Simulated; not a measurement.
# C₂H₃Ca (doublet): what the fields show

The calculation's input:

```
basis:
  gaussian:
    orbitals: def2-TZVPD
crystal:
  periodic: [false, false, false]
  atoms:
    - {symbol: C, position_ang: [0.452583, -0.564971, -0.452439]}
    - {symbol: C, position_ang: [-0.854490, -0.288082, -0.603383]}
    - {symbol: Ca, position_ang: [0.274486, -0.649910, 1.830872]}
    - {symbol: H, position_ang: [-1.401731, -0.125506, -1.545238]}
    - {symbol: H, position_ang: [1.031241, -0.634339, -1.384706]}
    - {symbol: H, position_ang: [-1.548510, -0.191742, 0.270145]}
magnetization:
  spin_polarized: true
  initial_magnetization: 1
hamiltonian:
  xc: {name: PBE0}
output: {forces: true, orbitals: {seedname: orbitals}}
```

Command:

```sh
dft run input.yaml --threads 1 --pin off --max-ram 2610MiB --events-out events.jsonl --progress --plain --runs-dir runs
```

Geometry: PBE0-D3(BJ)/def2-SVP.

These are results of isolated molecule in a Gaussian basis; Kohn-Sham density functional theory, functional PBE0, not measurements.

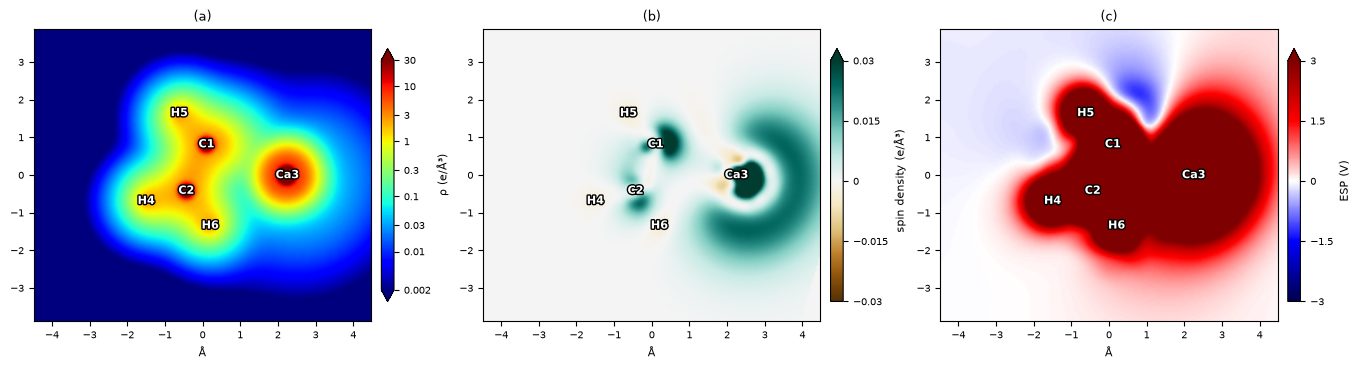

Figure 1. (a) electron density; (b) spin density (α minus β); (c) molecular electrostatic potential on the molecular plane.

**What do the fields say about this system?**

Atoms in the plane: C, Ca and H. C–C (1.34 Å): ρ at the midpoint is about 2.3 e/Å³. C–Ca (2.29 Å): ρ is about 0.41 e/Å³ halfway. C–H (1.10 Å): ρ is about 1.9 e/Å³ halfway. Ca–H (2.44 Å): ρ at the midpoint is about 0.12 e/Å³. The unpaired spin (1 electron) lies mostly on Ca3 (about 0.9), in electrons by Hirshfeld's partition. In this plane, outside the dense part of the molecule, the potential is most negative (−1.2 V) near C1.

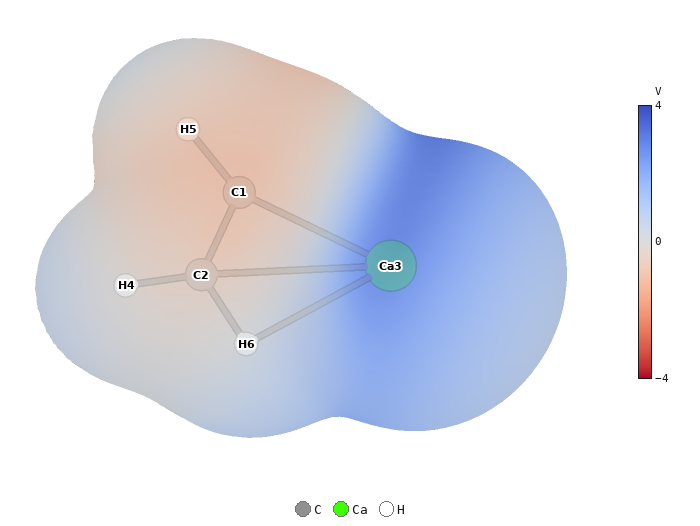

Figure 2. The electrostatic potential painted on the density surface at 0.002 e/bohr³, seen at a tilt; red is negative and blue positive.

**Where is the surface potential most negative and most positive?**

The most negative region (about −1.0 V) lies over the π face of C1 and C2, the most positive (about +3.0 V) over Ca3.

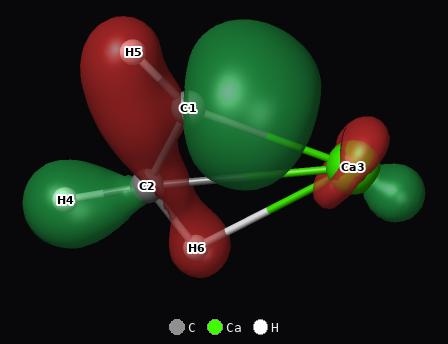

Figure 3. The HOMO−1 (α) at ±0.15 Å⁻³ᐟ² (green and red are the two phases), seen at a tilt.

**What is the character of this orbital?**

It lies mainly on C1 (about 55 %), Ca3 (about 20 %), C2 (about 10 %) and H5 (about 5 %); it is symmetric in the molecular plane (an in-plane orbital: σ, lone-pair or in-plane π type). Its energy is −6.41 eV.

The run behind this (6 atoms in its input) needed 19 s on one thread of Intel Xeon at 2.5 GHz (Skylake/Cascade Lake). The host was shared, and the program was a development build.
